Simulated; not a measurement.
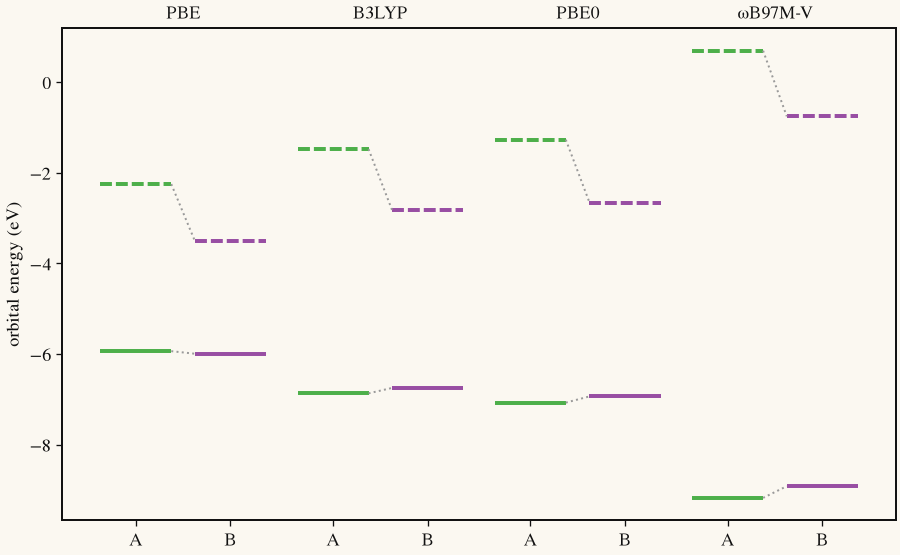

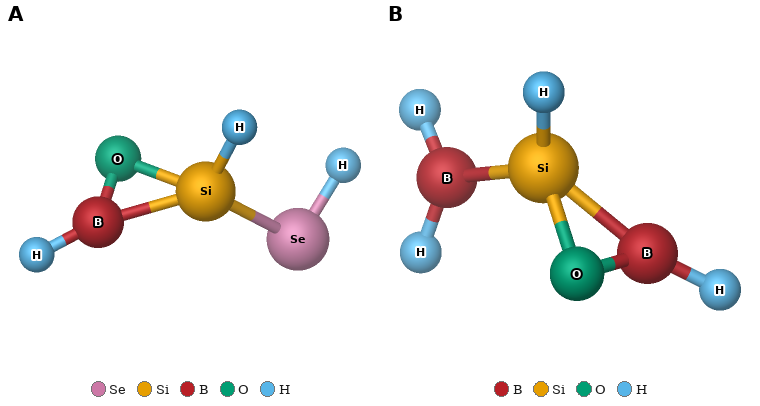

One change: A, BSiH₃SeO (SMILES [SeH][Si@@H]1BO1), becomes B, B₂SiH₄O (SMILES B[Si@@H]1BO1). SeH on Si is replaced by BH₂. HOMO (solid) and LUMO (dashed) computed in def2-TZVPP at PBE0-D4/def2-TZVP geometries, both minima by their frequencies, gas phase. Empty levels above zero depend strongly on the basis.

What does the change do to HOMO and LUMO?

PBE: the HOMO falls by 0.06 eV, the LUMO falls by 1.26 eV, and the separation goes from 3.69 to 2.49 eV. B3LYP: the HOMO rises by 0.12 eV, the LUMO falls by 1.35 eV, and the separation goes from 5.39 to 3.92 eV. PBE0: the HOMO rises by 0.14 eV, the LUMO falls by 1.39 eV, and the separation goes from 5.80 to 4.28 eV. ωB97M-V: the HOMO rises by 0.26 eV, the LUMO falls by 1.45 eV, and the separation goes from 9.87 to 8.16 eV.

Do the functionals agree on the effect?

Not on every direction; the HOMO shift lies between −0.06 and 0.26 eV and the LUMO shift between −1.45 and −1.26 eV, while the separations themselves differ by up to 6.2 eV between functionals.
